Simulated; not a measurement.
# Geometry relaxation of Yb₂Mo₂O₇ (part 1 of 4)

Yb₂Mo₂O₇ (22 atoms in the cell), computed with DFT PBE+U, scalar-relativistic, plane waves, PAW, Ueff = 6 eV on Yb f; Ueff = 4.4 eV on Mo d, spin-polarised.

Figures and captions count atoms from 1; the log counts them from 0 in places.

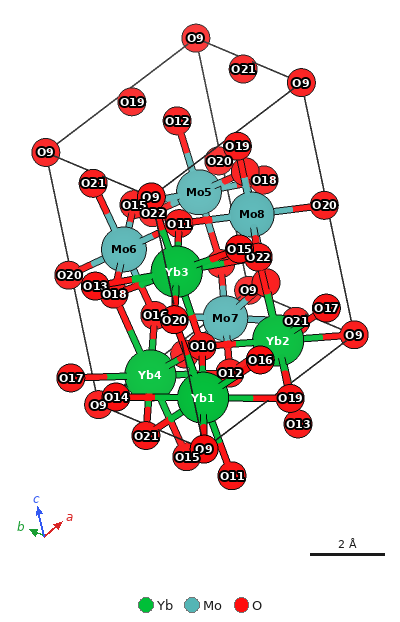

The structure as given in the input (ball-and-stick view of the cell of the calculation, seen slightly off an axis; bonded neighbours outside the cell are drawn too; atoms are numbered from 1 in the order of the input). An atom can appear more than once, as a periodic image.

Summary:

- outcome: converged
- space group (tolerance 0.01 Å): I4₁/amd (141)
- electrons treated: 236
- free energy: −82947.3257 eV
- Fermi energy: 12.797 eV
- gap on the k-point mesh: none (metallic)
- net moment of the cell: 11.94 μB
- integrated absolute moment: 12.36 μB
- pressure: −2.20 GPa
- final volume: 276.04 Å³
- largest force (length of the vector) at the end: 0.001 eV/Å
- final cell: a = 7.324 Å, b = 7.279 Å, c = 7.324 Å, α = 60.20°, β = 59.59°, γ = 60.20°
- hardware: 8 threads of AMD EPYC (Zen 5), 128 GiB of memory available, shared host
- wall time: 86 s (CPU time 11 min)
- peak memory: 2.6 GiB

DFT+U on an f shell has many self-consistent states, and spin–orbit coupling is left out here.

Input:
```yaml
crystal:
  lattice:
    - [0.0, 5.1678747893, 5.1678747893]
    - [5.1678747893, 0.0, 5.1678747893]
    - [5.1678747893, 5.1678747893, 0.0]
  atoms:
    - { symbol: Yb, position: [0.125, 0.125, 0.125] }
    - { symbol: Yb, position: [0.625, 0.125, 0.125] }
    - { symbol: Yb, position: [0.125, 0.125, 0.625] }
    - { symbol: Yb, position: [0.125, 0.625, 0.125] }
    - { symbol: Mo, position: [0.625, 0.625, 0.625], spin: 1.25 }
    - { symbol: Mo, position: [0.125, 0.625, 0.625], spin: 1.25 }
    - { symbol: Mo, position: [0.625, 0.625, 0.125], spin: 1.25 }
    - { symbol: Mo, position: [0.625, 0.125, 0.625], spin: 1.25 }
    - { symbol: O, position: [0.0, 0.0, 0.0] }
    - { symbol: O, position: [0.25, 0.25, 0.25] }
    - { symbol: O, position: [0.2857558239, 0.2857558239, 0.7142441761] }
    - { symbol: O, position: [0.5357558239, 0.5357558239, 0.9642441761] }
    - { symbol: O, position: [0.7230705999, 0.2769294001, 0.7230705999] }
    - { symbol: O, position: [0.7142441761, 0.2857558239, 0.2857558239] }
    - { symbol: O, position: [0.2857558239, 0.7142441761, 0.7142441761] }
    - { symbol: O, position: [0.2769294001, 0.7230705999, 0.2769294001] }
    - { symbol: O, position: [0.7142441761, 0.7142441761, 0.2857558239] }
    - { symbol: O, position: [0.9642441761, 0.5357558239, 0.5357558239] }
    - { symbol: O, position: [0.5357558239, 0.9642441761, 0.9642441761] }
    - { symbol: O, position: [0.9642441761, 0.9642441761, 0.5357558239] }
    - { symbol: O, position: [0.9730705999, 0.5269294001, 0.9730705999] }
    - { symbol: O, position: [0.5269294001, 0.9730705999, 0.5269294001] }
basis:
  ecutwfc: 420
  ecutrho_ratio: 4
kpoints:
  mp_grid: { grid: [4, 4, 4] }
hamiltonian:
  xc: pbe
  hubbard:
    sites:
      - { species: Yb, l: f, u_eff: 6.0, starting_ns: start.occupation_matrices }
      - { species: Mo, l: d, u_eff: 4.4, starting_ns: start.occupation_matrices }
    ns_hold: { iters: 6 }
scf:
  occupations: { method: gaussian, width: 0.05 }
  lower_state_search: "off"
output:
  forces: true
  stress: true
  eigenvalues: true
  populations: true
magnetization:
  spin_polarized: true
relax:
  f_tol: 0.04
  max_steps: 40
  cell: { stress_tol: 0.4, fix: [volume] }
```

Run as:
```bash
dft run input.yaml --threads 8 --pin off --max-ram 22528MiB --backend cpu --events-out ev --progress --plain --runs-dir out
```

Log:
```
Yb: projections on atomic orbitals take those of the free atom [Kr 4d10] 4f14 5s2 5p6 5d0 6s2, of charge +0.00 (hamiltonian.pseudopotentials.projection_atoms); the dataset's partial waves leave at most 1.5e-4 of an orbital's norm unspanned inside its sphere
Mo: projections on atomic orbitals take those of the free atom [Ar 3d10] 4s2 4p6 4d5 5s1, of charge +0.00 (hamiltonian.pseudopotentials.projection_atoms); the dataset's partial waves leave at most 6.0e-6 of an orbital's norm unspanned inside its sphere
O: projections on atomic orbitals take those of the free atom [He] 2s2 2p4, of charge +0.00 (hamiltonian.pseudopotentials.projection_atoms); the dataset's partial waves leave at most 1.9e-8 of an orbital's norm unspanned inside its sphere
hamiltonian.hubbard.sites[].starting_ns: atoms 0, 1, 2, 3, 4, 5, 6, 7 take their starting occupation matrices from start.occupation_matrices, whose run converged (SHA-256 )
Engine: dft, x86_64-unknown-linux-gnu
Pseudopotentials: kind: paw
Pseudopotential: Yb, paw, valence charge 24, recommended cutoff 420 eV (normal), Yb.paw
Pseudopotential: Mo, paw, valence charge 14, recommended cutoff 420 eV (normal), Mo.paw
Pseudopotential: O, paw, valence charge 6, recommended cutoff 420 eV (normal), O.paw
Functional definition: PBE
  parameter kappa = 0.804
  parameter beta = 0.06672455060314922
  exchange = pbe_x(kappa = kappa, mu = beta*pi^2/3)
  correlation = pbe_c(beta = beta)
Crystal: 22 atoms, lattice volume = 276.036 Å³
Basis set: ecut = 420 eV, 5329 PW (Γ), exchange–correlation on 100×100×100 points (8 copies of the dense FFT grid, shifted against one another)
Bands: 145, of which v1, the nominal top of the filled ones, is band 118 counted from 1 (117 counted from 0)
Symmetry: 16 space group operations
Space group: I41/amd (ITA 141), of the structure as read, at distance tolerance 6.5e-5 Å
Magnetic group: BNS 141.551 (UNI 1211), of the structure as read, at distance tolerance 6.5e-5 Å
k-points: 13 of 64
Non-local potential: Yb, projectors of the file, l = 0: 3, l = 1: 2, l = 2: 2, l = 3: 3
Non-local potential: Mo, projectors of the file, l = 0: 3, l = 1: 2, l = 2: 2, l = 3: 1
Non-local potential: O, projectors of the file, l = 0: 2, l = 1: 2, l = 2: 1
PAW form: soft (Blöchl's): semilocal exchange-correlation on the pseudo side does not see the compensation charge
PAW one-centre angular grid: Yb, 590 points (default); XC on 64 Gauss nodes
PAW one-centre angular grid: Mo, 590 points (default); XC on 64 Gauss nodes
PAW one-centre angular grid: O, 110 points (default); XC on 64 Gauss nodes
Initial density: superposition of atomic densities (chi_scale 0.1, normalization cell, long waves kept (reshape's long-wave potential 0.51 eV rms))
Starting moments: Σ|m| = 5 μB on 4 of 22 sites
Initial wavefunctions: pseudopotential atomic-orbital guess
Functional: x = pbe(κ = 0.804, μ = 0.2195149727645171), c = pbe(β = 0.06672455060314922)
SCF iter   1: F=—  HF=-83026.697331 eV  |F-HF|=—  |Δ(HF+E_count)|=         —  Δρ=4.15e-1 (↑4.15e-1 ↓4.07e-1)  dr2=2.48e3  dr2_m=7.32e-1  M=4.303 μB ∫|m|=5.203 μB  β_m=0.30  ethr=3.10e-3  ⟨swp⟩=6.1  Hψ=15674  notcnv=0  defer=21
preconditioner: auto → Kerker (q_TF=auto, 2.658 Å⁻¹)  [metal: Δε(μ)=0.000 eV  Ē_g=12.103 eV  σ=0.050 eV  W_gap=0.00  n_scr=88 (ndim 8)  ℏωp=31.3 eV  f_vac=0.000  D(μ)=164.66/eV (n_scr^D=5208)]
spin=Collinear: Kerker preconditioning applied to the charge; magnetization (m = ρ↑ − ρ↓) channel mixes plain (no charge-response kernel on spin).
SCF iter   2: F=—  HF=-83205.082163 eV  |F-HF|=—  |Δ(HF+E_count)|=    1.78e2  Δρ=1.72e-1 (↑1.72e-1 ↓1.65e-1)  dr2=2.56e2  dr2_m=9.02e-1  M=4.000 μB ∫|m|=4.719 μB  β_m=0.30  ethr=3.10e-3  ⟨swp⟩=7.1  Hψ=13588  notcnv=0  defer=239
SCF iter   3: F=—  HF=-82979.254116 eV  |F-HF|=—  |Δ(HF+E_count)|=    2.26e2  Δρ=1.10e-1 (↑1.10e-1 ↓1.06e-1)  dr2=1.15e2  dr2_m=5.19e-1  M=4.000 μB ∫|m|=5.297 μB  β_m=0.30  ethr=3.10e-3  ⟨swp⟩=4.2  Hψ=10095  notcnv=0  defer=489
SCF iter   4: F=—  HF=-83025.656829 eV  |F-HF|=—  |Δ(HF+E_count)|=    4.64e1  Δρ=4.10e-1 (↑4.10e-1 ↓3.62e-1)  dr2=2.15e3  dr2_m=2.67e0  M=1.326 μB ∫|m|=5.443 μB  β_m=0.30  ethr=3.10e-3  ⟨swp⟩=8.4  Hψ=12419  notcnv=0  defer=274
SCF iter   5: F=—  HF=-82947.078186 eV  |F-HF|=—  |Δ(HF+E_count)|=    7.86e1  Δρ=8.04e-2 (↑7.22e-2 ↓8.04e-2)  dr2=3.26e0  dr2_m=1.35e1  M=12.000 μB ∫|m|=12.080 μB  β_m=1.00  ethr=3.10e-3  ⟨swp⟩=6.8  Hψ=10836  notcnv=0  defer=312
SCF iter   6: F=—  HF=-82944.511833 eV  |F-HF|=—  |Δ(HF+E_count)|=    2.57e0  Δρ=1.62e-2 (↑1.62e-2 ↓1.62e-2)  dr2=1.69e0  dr2_m=4.33e-2  M=11.699 μB ∫|m|=12.064 μB  β_m=1.00  ethr=1.38e-3  ⟨swp⟩=4.0  Hψ=9902  notcnv=0  defer=497
SCF iter   7: F=—  HF=-82952.164764 eV  |F-HF|=—  |Δ(HF+E_count)|=    7.65e0  Δρ=3.26e-2 (↑2.41e-2 ↓3.26e-2)  dr2=8.39e0  dr2_m=8.29e-2  M=12.000 μB ∫|m|=12.531 μB  β_m=1.00  ethr=7.18e-4  ⟨swp⟩=4.0  Hψ=9793  notcnv=0  defer=494
Mixer restart at iter 7: flushing history
SCF iter   8: F=—  HF=-82946.458296 eV  |F-HF|=—  |Δ(HF+E_count)|=         —  Δρ=1.10e-2 (↑1.10e-2 ↓7.86e-3)  dr2=1.88e0  dr2_m=1.06e-2  M=12.000 μB ∫|m|=12.514 μB  β_m=1.00  ethr=7.18e-4  ⟨swp⟩=4.3  Hψ=10788  notcnv=0  defer=498
SCF iter   9: F=—  HF=-82946.964872 eV  |F-HF|=—  |Δ(HF+E_count)|=   5.07e-1  Δρ=7.05e-3 (↑7.05e-3 ↓5.60e-3)  dr2=1.13e0  dr2_m=2.40e-3  M=12.000 μB ∫|m|=12.500 μB  β_m=0.30  ethr=7.18e-4  ⟨swp⟩=2.3  Hψ=6524  notcnv=0  defer=498
Mixer restart at iter 9: flushing history
spin-set hold released at iteration 9 (site moments contracting): the magnetisation degrees of freedom join the quasi-Newton model from the next iteration; the mixer history was flushed
SCF iter  10: F=—  HF=-82947.191209 eV  |F-HF|=—  |Δ(HF+E_count)|=   2.26e-1  Δρ=5.65e-3 (↑5.65e-3 ↓4.54e-3)  dr2=8.36e-1  dr2_m=1.57e-3  M=12.000 μB ∫|m|=12.497 μB  β_m=0.65  ethr=4.80e-4  ⟨swp⟩=1.9  Hψ=3547  notcnv=0  defer=498
SCF iter  11: F=—  HF=-82947.298638 eV  |F-HF|=—  |Δ(HF+E_count)|=   1.07e-1  Δρ=2.32e-3 (↑2.32e-3 ↓1.88e-3)  dr2=1.55e-1  dr2_m=6.51e-4  M=12.000 μB ∫|m|=12.481 μB  β_m=0.82  ethr=3.54e-4  ⟨swp⟩=3.1  Hψ=6519  notcnv=0  defer=498
SCF iter  12: F=—  HF=-82947.288402 eV  |F-HF|=—  |Δ(HF+E_count)|=   1.02e-2  Δρ=2.28e-3 (↑1.81e-3 ↓2.28e-3)  dr2=5.87e-2  dr2_m=7.78e-4  M=11.999 μB ∫|m|=12.450 μB  β_m=0.72  ethr=6.55e-5  ⟨swp⟩=2.5  Hψ=7463  notcnv=0  defer=507
SCF iter  13: F=—  HF=-82947.275700 eV  |F-HF|=—  |Δ(HF+E_count)|=   1.27e-2  Δρ=7.52e-4 (↑7.52e-4 ↓7.26e-4)  dr2=2.35e-2  dr2_m=5.28e-5  M=12.000 μB ∫|m|=12.453 μB  β_m=0.69  ethr=2.49e-5  ⟨swp⟩=2.6  Hψ=6606  notcnv=0  defer=507
SCF iter  14: F=—  HF=-82947.269408 eV  |F-HF|=—  |Δ(HF+E_count)|=   6.29e-3  Δρ=1.03e-3 (↑6.62e-4 ↓1.03e-3)  dr2=1.14e-2  dr2_m=1.35e-4  M=11.995 μB ∫|m|=12.430 μB  β_m=0.67  ethr=9.98e-6  ⟨swp⟩=2.0  Hψ=6282  notcnv=0  defer=507
SCF iter  15: F=—  HF=-82947.266470 eV  |F-HF|=—  |Δ(HF+E_count)|=   2.94e-3  Δρ=2.56e-4 (↑2.39e-4 ↓2.56e-4)  dr2=1.17e-3  dr2_m=1.48e-5  M=11.997 μB ∫|m|=12.427 μB  β_m=0.80  ethr=4.84e-6  ⟨swp⟩=2.0  Hψ=7073  notcnv=0  defer=511
SCF iter  16: F=—  HF=-82947.266653 eV  |F-HF|=—  |Δ(HF+E_count)|=   1.84e-4  Δρ=1.71e-4 (↑1.15e-4 ↓1.71e-4)  dr2=2.98e-4  dr2_m=1.19e-5  M=11.997 μB ∫|m|=12.426 μB  β_m=0.90  ethr=4.95e-7  ⟨swp⟩=2.0  Hψ=6223  notcnv=0  defer=511
SCF iter  17: F=—  HF=-82947.266779 eV  |F-HF|=—  |Δ(HF+E_count)|=   1.25e-4  Δρ=7.31e-5 (↑6.03e-5 ↓7.31e-5)  dr2=4.88e-5  dr2_m=2.18e-6  M=11.999 μB ∫|m|=12.427 μB  β_m=0.95  ethr=1.26e-7  ⟨swp⟩=2.0  Hψ=6241  notcnv=0  defer=511
SCF iter  18: F=—  HF=-82947.266366 eV  |F-HF|=—  |Δ(HF+E_count)|=   4.13e-4  Δρ=5.73e-5 (↑4.78e-5 ↓5.73e-5)  dr2=2.47e-5  dr2_m=5.58e-7  M=11.998 μB ∫|m|=12.426 μB  β_m=0.96  ethr=2.07e-8  ⟨swp⟩=2.2  Hψ=6499  notcnv=0  defer=511
SCF iter  19: F=—  HF=-82947.266370 eV  |F-HF|=—  |Δ(HF+E_count)|=   3.53e-6  Δρ=3.02e-5 (↑2.35e-5 ↓3.02e-5)  dr2=5.67e-6  dr2_m=3.22e-7  M=11.998 μB ∫|m|=12.425 μB  β_m=0.98  ethr=1.05e-8  ⟨swp⟩=2.0  Hψ=5614  notcnv=0  defer=511
SCF iter  20: F=—  HF=-82947.266377 eV  |F-HF|=—  |Δ(HF+E_count)|=   7.43e-6  Δρ=1.76e-5 (↑1.57e-5 ↓1.76e-5)  dr2=1.98e-6  dr2_m=1.04e-7  M=11.998 μB ∫|m|=12.425 μB  β_m=0.97  ethr=2.40e-9  ⟨swp⟩=2.7  Hψ=6442  notcnv=0  defer=511
SCF iter  21: F=—  HF=-82947.266378 eV  |F-HF|=—  |Δ(HF+E_count)|=   1.55e-6  Δρ=5.99e-6 (↑5.32e-6 ↓5.99e-6)  dr2=3.16e-7  dr2_m=2.11e-8  M=11.998 μB ∫|m|=12.426 μB  β_m=0.99  ethr=8.40e-10  ⟨swp⟩=2.3  Hψ=6300  notcnv=0  defer=511
SCF iter  22: F=—  HF=-82947.266379 eV  |F-HF|=—  |Δ(HF+E_count)|=   4.53e-7  Δρ=3.65e-6 (↑3.65e-6 ↓3.27e-6)  dr2=1.23e-7  dr2_m=5.76e-9  M=11.998 μB ∫|m|=12.426 μB  β_m=0.99  ethr=1.34e-10  ⟨swp⟩=2.3  Hψ=6413  notcnv=0  defer=511
SCF iter  23: F=-82947.266379 eV  HF=-82947.266379 eV  |F-HF|=2.27e-9  |Δ(HF+E_count)|=   3.31e-7  Δρ=2.61e-6 (↑2.61e-6 ↓2.24e-6)  dr2=6.16e-8  dr2_m=2.84e-9  M=11.998 μB ∫|m|=12.426 μB  ethr=4.24e-11  ⟨swp⟩=14.7  Hψ=24174  notcnv=0
SCF 1 converged in 23 iterations: F = -82947.266379 eV  dr2 = 6.16e-8
  greatest PAW one-centre occupation: 0.998 electrons in one spin orbital (limit 2), on the Mo atom at site 5 (counted from 0), in its partial waves of l = 0
relax step   1: F+E_penalty+E_count = -82947.26637928 eV  Δ(F+E_penalty+E_count) = +0.000e0 eV  max|allowed force component| = 3.063e-1 eV/Å  Δτ_max = 0.0000 Å  P = -2.938 GPa  Ω = 276.036 Å³  fix = [volume]  reactions: volume -2.938 GPa  (23 SCF iters, dr2 threshold 1.00e-7 eV, accepted)
Basis set: ecut = 420 eV, 5377 PW (Γ), exchange–correlation on 100×100×100 points (8 copies of the dense FFT grid, shifted against one another)
Initial density: handed on by an earlier stage of this run
Starting moments: Σ|m| = 5 μB on 4 of 22 sites; this step starts from the density that it was given
Initial wavefunctions: those handed on with the density
iter 1 solved again at ethr=3.00e-5 eV; its pass at ethr=3.10e-3 eV (dr2=7.09e-2 eV) is discarded
```
